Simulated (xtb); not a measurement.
## TaCl6 (charge −1): geometry relaxation (part 1 of 4)

- system: TaCl6, charge −1, SMILES [Cl][Ta-]([Cl])([Cl])([Cl])([Cl])[Cl]
- method: GFN2-xTB (xtb 6.7.1 later snapshot)

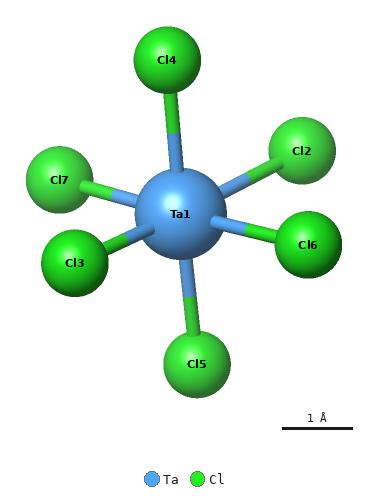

Fig. 1: The structure as given in the input (ball-and-stick view, seen at a tilt; atoms are numbered from 1 in the order of the input). Sticks mark near contacts. Bond lengths as drawn: Cl–Ta 2.24 to 2.47 Å.

The input (geom.xyz):
```
7
Cl6Ta
Ta    -0.03707000    -0.02427000    -0.03995000
Cl     0.02863000     0.04636000     2.42486000
Cl     0.04847000     0.02292000    -2.27755000
Cl     2.31120000    -0.03417000     0.09228000
Cl    -2.39342000    -0.07233000    -0.05457000
Cl    -0.07182000     2.42624000     0.07312000
Cl     0.04729000    -2.37819000    -0.11119000
```

Hardware: 1 thread of Arm Neoverse V1, 24 GiB of memory available, shared host.

Launch command:
```bash
xtb geom.xyz -c -1 --ohess normal --gfn 2 > xtb.out 2> xtb.err
```

The program's output:
```
* xtb version 6.7.1
   ID    Z sym.   atoms
    1   73 Ta     1
    2   17 Cl     2-7

           -------------------------------------------------
          |                Calculation Setup                |
           -------------------------------------------------

          program call               : xtb geom.xyz -c -1 --ohess normal --gfn 2
          coordinate file            : geom.xyz
          omp threads                :                     1

           -------------------------------------------------
          |                 G F N 2 - x T B                 |
           -------------------------------------------------

      * Hamiltonian:
        H0-scaling (s, p, d)           1.850000    2.230000    2.230000
        zeta-weighting                 0.500000
      * Dispersion:
        s8                             2.700000
        a1                             0.520000
        a2                             5.000000
        s9                             5.000000
      * Repulsion:
        kExp                           1.500000    1.000000
        rExp                           1.000000
      * Coulomb:
        alpha                          2.000000
        third order                    shell-resolved
        anisotropic                    true
        a3                             3.000000
        a5                             4.000000
        cn-shift                       1.200000
        cn-exp                         4.000000
        max-rad                        5.000000

          ...................................................
          :                      SETUP                      :
          :.................................................:
          :  # basis functions                  70          :
          :  # atomic orbitals                  63          :
          :  # shells                           21          :
          :  # electrons                        48          :
          :  max. iterations                   250          :
          :  Hamiltonian                  GFN2-xTB          :
          :  restarted?                      false          :
          :  GBSA solvation                  false          :
          :  PC potential                    false          :
          :  electronic temp.          300.0000000     K    :
          :  accuracy                    1.0000000          :
          :  -> integral cutoff          0.2500000E+02      :
          :  -> integral neglect         0.1000000E-07      :
          :  -> SCF convergence          0.1000000E-05 Eh   :
          :  -> wf. convergence          0.1000000E-03 e    :
          :  Broyden damping             0.4000000          :
          :  net charge                         -1          :
          :  unpaired electrons                  0          :
          ...................................................

 iter      E             dE          RMSdq      gap      omega  full diag
   1    -29.9054912 -0.299055E+02  0.538E+00    2.70       0.0  T
   2    -29.9103833 -0.489204E-02  0.241E+00    2.15       1.0  T
   3    -29.9063897  0.399354E-02  0.298E+00    2.61       1.0  T
   4    -29.9178970 -0.115073E-01  0.702E-01    2.39       1.0  T
   5    -29.9181617 -0.264690E-03  0.377E-01    2.41       1.0  T
   6    -29.9182956 -0.133881E-03  0.103E-01    2.40       1.0  T
   7    -29.9182993 -0.372913E-05  0.525E-02    2.39       1.0  T
   8    -29.9183031 -0.383359E-05  0.147E-02    2.39       2.6  T
   9    -29.9183033 -0.199013E-06  0.782E-03    2.40       4.8  T
  10    -29.9183034 -0.100489E-06  0.527E-03    2.40       7.2  T
  11    -29.9183035 -0.538786E-07  0.279E-03    2.40      13.6  T
  12    -29.9183035 -0.138152E-07  0.201E-03    2.40      18.8  T
  13    -29.9183035 -0.909673E-08  0.710E-04    2.40      53.3  T
  14    -29.9183035 -0.568910E-09  0.348E-04    2.40     108.7  T

   *** convergence criteria satisfied after 14 iterations ***

         #    Occupation            Energy/Eh            Energy/eV
      -------------------------------------------------------------
         1        2.0000           -0.9967530             -27.1230
       ...           ...                  ...                  ...
        18        2.0000           -0.3151838              -8.5766
        19        2.0000           -0.3132826              -8.5249
        20        2.0000           -0.3109319              -8.4609
        21        2.0000           -0.3093131              -8.4168
        22        2.0000           -0.3076493              -8.3716
        23        2.0000           -0.3033737              -8.2552
        24        2.0000           -0.3022453              -8.2245 (HOMO)
        25                         -0.2142077              -5.8289 (LUMO)
        26                         -0.2122389              -5.7753
        27                         -0.2097432              -5.7074
        28                         -0.0264730              -0.7204
        29                         -0.0068840              -0.1873
       ...                                ...                  ...
        63                          1.6159069              43.9711
      -------------------------------------------------------------
                  HL-Gap            0.0880377 Eh            2.3956 eV
             Fermi-level           -0.2582265 Eh           -7.0267 eV

 SCC (total)                   0 d,  0 h,  0 min,  0.017 sec
 SCC setup                      ...        0 min,  0.000 sec (  0.472%)
 Dispersion                     ...        0 min,  0.000 sec (  0.143%)
 classical contributions        ...        0 min,  0.000 sec (  0.040%)
 integral evaluation            ...        0 min,  0.002 sec ( 14.139%)
 iterations                     ...        0 min,  0.010 sec ( 59.607%)
 molecular gradient             ...        0 min,  0.004 sec ( 24.828%)
 printout                       ...        0 min,  0.000 sec (  0.664%)

         :::::::::::::::::::::::::::::::::::::::::::::::::::::
         ::                     SUMMARY                     ::
         :::::::::::::::::::::::::::::::::::::::::::::::::::::
         :: total energy             -29.907454244213 Eh    ::
         :: gradient norm              0.035867341178 Eh/a0 ::
         :: HOMO-LUMO gap              2.395626546890 eV    ::
         ::.................................................::
         :: SCC energy               -29.918281258850 Eh    ::
         :: -> isotropic ES            0.141877228283 Eh    ::
         :: -> anisotropic ES         -0.007924291796 Eh    ::
         :: -> anisotropic XC         -0.005936938409 Eh    ::
         :: -> dispersion             -0.012867918857 Eh    ::
         :: repulsion energy           0.010827014638 Eh    ::
         :: add. restraining           0.000000000000 Eh    ::
         :: total charge              -1.000000000000 e     ::
         :::::::::::::::::::::::::::::::::::::::::::::::::::::

      -----------------------------------------------------------
     |                   =====================                   |
     |                        A N C O P T                        |
     |                   =====================                   |
     |               Approximate Normal Coordinate               |
     |                Rational Function Optimizer                |
      -----------------------------------------------------------

          ...................................................
          :                      SETUP                      :
          :.................................................:
          :   optimization level            normal          :
          :   max. optcycles                   200          :
          :   ANC micro-cycles                  20          :
          :   degrees of freedom                15          :
          :.................................................:
          :   RF solver                   davidson          :
          :   write xtbopt.log                true          :
          :   linear?                        false          :
          :   energy convergence         0.5000000E-05 Eh   :
          :   grad. convergence          0.1000000E-02 Eh/α :
          :   maximum RF displ.          1.0000000          :
          :   Hlow (freq-cutoff)         0.1000000E-01      :
          :   Hmax (freq-cutoff)         5.0000000          :
          :   S6 in model hess.         20.0000000          :
          ...................................................

generating ANC from exact Hessian ...
Using Lindh-Hessian (1995)
 Shifting diagonal of input Hessian by    1.2812090974958376E-002
 Lowest  eigenvalues of input Hessian
    0.010000    0.010436    0.010769    0.011210    0.012086    0.012340
    0.012568    0.000000    0.000000    0.000000    0.000000    0.000000
    0.000000    0.012971    0.013128    0.042171    0.043818    0.051852
 Highest eigenvalues
    0.042171    0.043818    0.051852    0.112109    0.133064    0.163006

........................................................................
.............................. CYCLE    1 ..............................
........................................................................

 iter      E             dE          RMSdq      gap      omega  full diag
   1    -29.9183035 -0.299183E+02  0.873E-05    2.40       0.0  T
   2    -29.9183035 -0.485656E-11  0.603E-05    2.40     626.3  T
   3    -29.9183035 -0.386891E-11  0.521E-05    2.40     726.1  T
     SCC iter.                  ...        0 min,  0.002 sec
     gradient                   ...        0 min,  0.004 sec
 * total energy  :   -29.9074542 Eh     change       -0.1270806E-09 Eh
   gradient norm :     0.0358688 Eh/α   predicted     0.0000000E+00 (-100.00%)
   displ. norm   :     0.4326647 α      lambda       -0.1107441E-01
   maximum displ.:     0.2409718 α      in ANC's #2, #15, #5, ...

........................................................................
.............................. CYCLE    2 ..............................
........................................................................

 iter      E             dE          RMSdq      gap      omega  full diag
   1    -29.9202120 -0.299202E+02  0.123E+00    2.67       0.0  T
   2    -29.9219847 -0.177272E-02  0.810E-01    2.65       1.0  T
   3    -29.9221872 -0.202439E-03  0.616E-01    2.66       1.0  T
   4    -29.9220198  0.167321E-03  0.393E-01    2.61       1.0  T
   5    -29.9222984 -0.278536E-03  0.111E-01    2.66       1.0  T
   6    -29.9223113 -0.129515E-04  0.744E-02    2.66       1.0  T
   7    -29.9223213 -0.994711E-05  0.246E-02    2.66       1.5  T
   8    -29.9223218 -0.514189E-06  0.853E-03    2.66       4.4  T
   9    -29.9223219 -0.151531E-06  0.624E-03    2.66       6.1  T
  10    -29.9223220 -0.746842E-07  0.453E-03    2.66       8.3  T
  11    -29.9223221 -0.907123E-07  0.212E-03    2.66      17.8  T
  12    -29.9223221 -0.973280E-09  0.362E-04    2.66     104.5  T
  13    -29.9223221 -0.124427E-09  0.117E-04    2.66     324.2  T
     SCC iter.                  ...        0 min,  0.009 sec
     gradient                   ...        0 min,  0.004 sec
 * total energy  :   -29.9117690 Eh     change       -0.4314740E-02 Eh
   gradient norm :     0.0094432 Eh/α   predicted    -0.6573762E-02 (  52.36%)
   displ. norm   :     0.1975007 α      lambda       -0.1145962E-02
   maximum displ.:     0.0972627 α      in ANC's #6, #9, #11, ...

........................................................................
.............................. CYCLE    3 ..............................
........................................................................

 iter      E             dE          RMSdq      gap      omega  full diag
   1    -29.9217220 -0.299217E+02  0.650E-01    2.66       0.0  T
   2    -29.9218654 -0.143392E-03  0.420E-01    2.69       1.0  T
   3    -29.9218513  0.140601E-04  0.242E-01    2.65       1.0  T
   4    -29.9218868 -0.355118E-04  0.138E-01    2.68       1.0  T
   5    -29.9219210 -0.341900E-04  0.451E-02    2.67       1.0  T
   6    -29.9219247 -0.364353E-05  0.150E-02    2.67       2.5  T
   7    -29.9219249 -0.221121E-06  0.842E-03    2.67       4.5  T
   8    -29.9219250 -0.125024E-06  0.462E-03    2.67       8.2  T
   9    -29.9219251 -0.799469E-07  0.294E-03    2.67      12.9  T
  10    -29.9219251 -0.367831E-07  0.573E-04    2.67      65.9  T
  11    -29.9219251 -0.276426E-09  0.208E-04    2.67     181.7  T
     SCC iter.                  ...        0 min,  0.008 sec
     gradient                   ...        0 min,  0.004 sec
 * total energy  :   -29.9121008 Eh     change       -0.3317825E-03 Eh
   gradient norm :     0.0035422 Eh/α   predicted    -0.5953320E-03 (  79.43%)
   displ. norm   :     0.1447347 α      lambda       -0.3919785E-03
   maximum displ.:     0.0971931 α      in ANC's #1, #9, #3, ...

........................................................................
.............................. CYCLE    4 ..............................
........................................................................

 iter      E             dE          RMSdq      gap      omega  full diag
   1    -29.9222072 -0.299222E+02  0.191E-01    2.71       0.0  T
   2    -29.9222252 -0.179497E-04  0.145E-01    2.70       1.0  T
   3    -29.9222274 -0.217589E-05  0.961E-02    2.71       1.0  T
   4    -29.9222296 -0.227605E-05  0.542E-02    2.70       1.0  T
   5    -29.9222351 -0.547433E-05  0.207E-02    2.70       1.8  T
   6    -29.9222360 -0.871743E-06  0.627E-03    2.70       6.0  T
   7    -29.9222361 -0.734276E-07  0.354E-03    2.70      10.7  T
   8    -29.9222361 -0.245715E-07  0.284E-03    2.70      13.3  T
   9    -29.9222361 -0.328191E-07  0.164E-03    2.70      23.1  T
  10    -29.9222361 -0.111009E-07  0.210E-04    2.70     179.8  T
  11    -29.9222361 -0.217817E-10  0.639E-05    2.70     591.8  T
     SCC iter.                  ...        0 min,  0.008 sec
     gradient                   ...        0 min,  0.004 sec
 * total energy  :   -29.9121970 Eh     change       -0.9622007E-04 Eh
   gradient norm :     0.0026763 Eh/α   predicted    -0.2000934E-03 ( 107.95%)
   displ. norm   :     0.0647963 α      lambda       -0.1299193E-03
   maximum displ.:     0.0537166 α      in ANC's #1, #11, #9, ...

........................................................................
.............................. CYCLE    5 ..............................
........................................................................
```

Timing: the xtb run behind this (7 atoms in its input) took 0.69 s of wall time on one thread of Arm Neoverse V1. The machine was shared with other jobs, which can slow a run.
